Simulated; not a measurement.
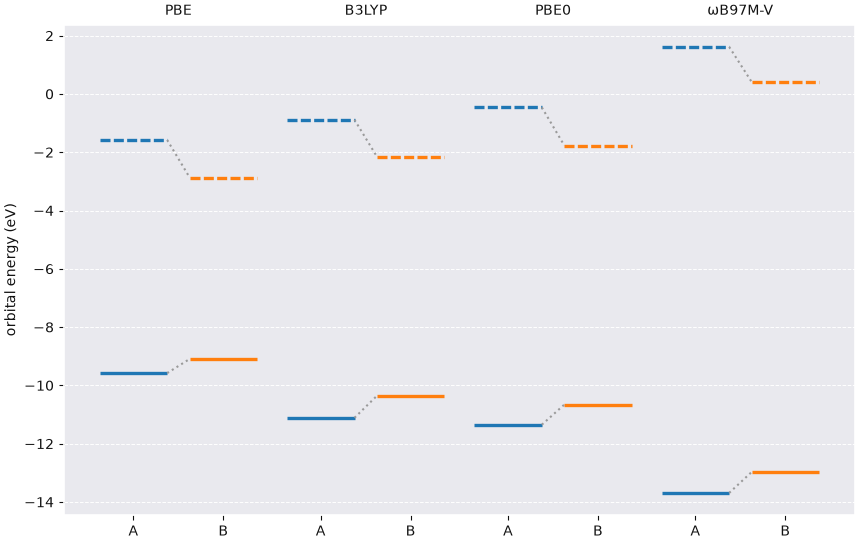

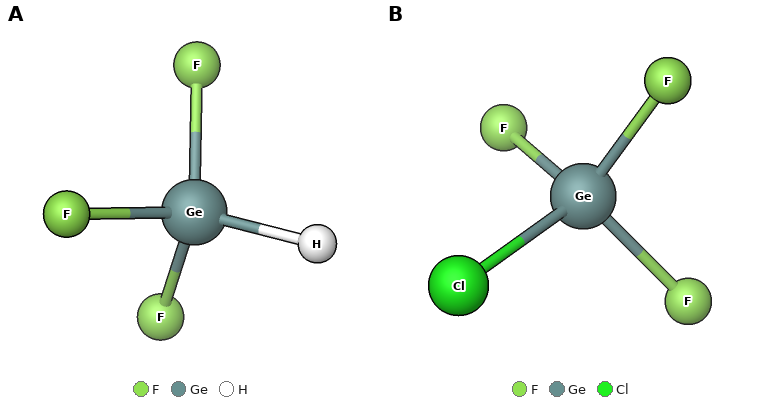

One change: A, GeHF₃ (SMILES [F][GeH]([F])[F]), becomes B, GeClF₃ (SMILES [F][Ge]([F])([F])[Cl]). H on Ge is replaced by Cl. HOMO (solid) and LUMO (dashed) computed in def2-TZVPP at PBE0-D4/def2-TZVP geometries, both minima by their frequencies, gas phase. Empty levels above zero depend strongly on the basis.

Q: What does the change do to HOMO and LUMO?

A: PBE: the HOMO rises by 0.49 eV, the LUMO falls by 1.29 eV, and the separation goes from 8.00 to 6.23 eV. B3LYP: the HOMO rises by 0.76 eV, the LUMO falls by 1.27 eV, and the separation goes from 10.23 to 8.20 eV. PBE0: the HOMO rises by 0.69 eV, the LUMO falls by 1.31 eV, and the separation goes from 10.89 to 8.89 eV. ωB97M-V: the HOMO rises by 0.72 eV, the LUMO falls by 1.20 eV, and the separation goes from 15.31 to 13.39 eV.

Q: Do the functionals agree on the effect?

A: They agree on the direction for both levels; the HOMO shift lies between 0.49 and 0.76 eV and the LUMO shift between −1.31 and −1.20 eV, while the separations themselves differ by up to 7.3 eV between functionals.
